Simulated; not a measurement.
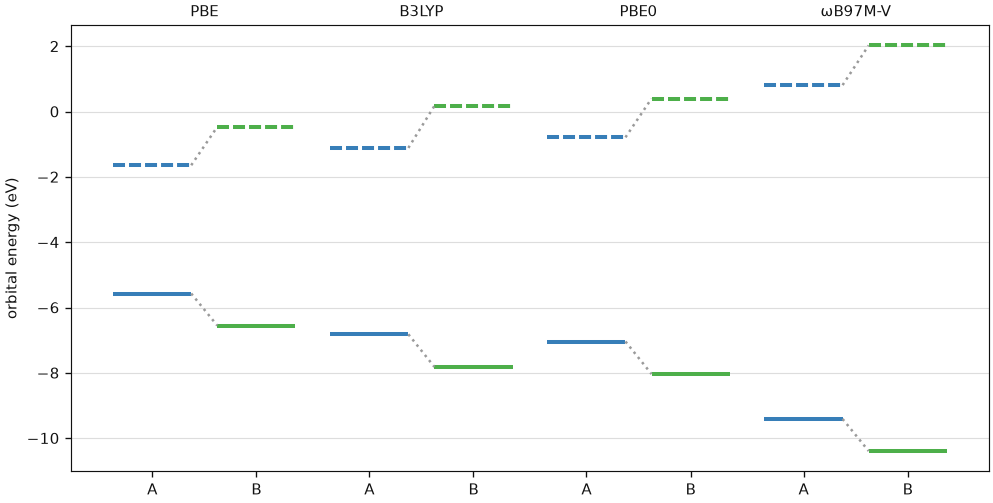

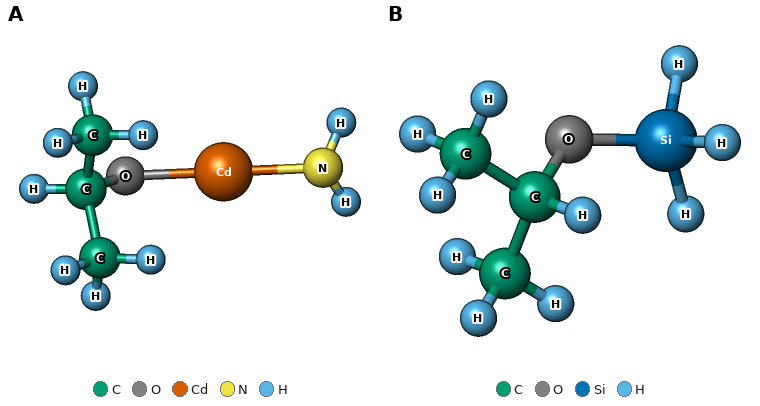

One change: A, C₃H₉CdNO (SMILES CC(C)[O][Cd][NH2]), becomes B, C₃H₁₀OSi (SMILES CC(C)O[SiH3]). CdNH₂ (bound through Cd) on O is replaced by SiH₃. HOMO (solid) and LUMO (dashed) computed in def2-TZVPP at PBE0-D4/def2-TZVP geometries, both minima by their frequencies, gas phase. Empty levels above zero depend strongly on the basis.

### What does the change do to HOMO and LUMO?

PBE: the HOMO falls by 0.98 eV, the LUMO rises by 1.17 eV, and the separation goes from 3.93 to 6.08 eV. B3LYP: the HOMO falls by 1.00 eV, the LUMO rises by 1.29 eV, and the separation goes from 5.70 to 7.99 eV. PBE0: the HOMO falls by 1.00 eV, the LUMO rises by 1.19 eV, and the separation goes from 6.25 to 8.43 eV. ωB97M-V: the HOMO falls by 0.98 eV, the LUMO rises by 1.22 eV, and the separation goes from 10.22 to 12.42 eV.

### Do the functionals agree on the effect?

They agree on the direction for both levels; the HOMO shift lies between −1.00 and −0.98 eV and the LUMO shift between 1.17 and 1.29 eV, while the separations themselves differ by up to 6.3 eV between functionals.

Note: core potentials past krypton; one conformer of each flexible molecule.
